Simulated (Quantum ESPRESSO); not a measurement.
# The band structure of NiSeS

A single layer of NiSeS with a hexagonal cell, 2.4 Å from its lowest to its highest nuclei, with a = 3.444 Å in the plane. These bands were calculated in Quantum ESPRESSO with the PBE functional and spin–orbit coupling (a plane-wave cutoff of 1415 eV). Dots are the computed points. Zero is the top of the valence band.

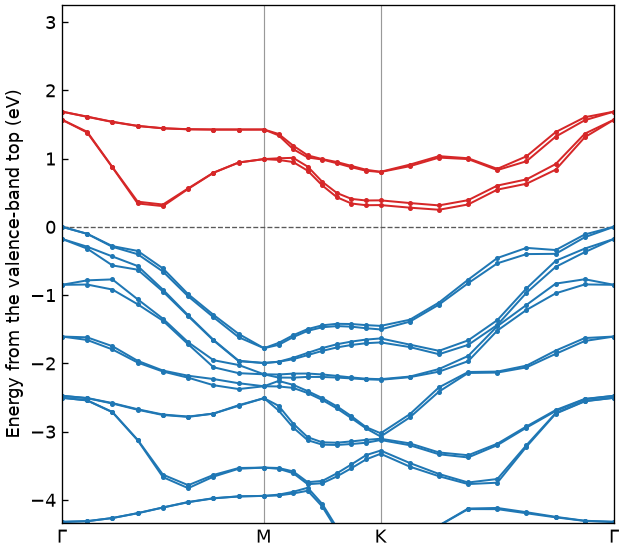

**Where on the path does the valence band peak?** At Γ.

**Where does the lowest empty state lie?** Between K and Γ (about 25 % of the way from K).

**Is the gap on this path direct, and how large is it?** Indirect, 0.25 eV; the smallest vertical gap is 0.70 eV.

PBE as a rule gives too small a gap, so the measured one is probably larger.

Wall times in the study that this comes from, which may hold more runs than are used here (Quantum ESPRESSO's pw.x, PBE, spin-orbit, NiSeS, 3 atoms, cutoff 104 Ry), all on 4 MPI ranks of Arm Neoverse V1, shared host:

| run | k-mesh | wall time |
| --- | --- | --- |
| SCF | 12×12×1 | 5.3 min |
| bands at fixed density | – | 1.8 min |

Each time is that of one step. Some steps read the files of earlier runs, which need not all be listed here.

[This study's Quantum ESPRESSO runs used version 7.5.]
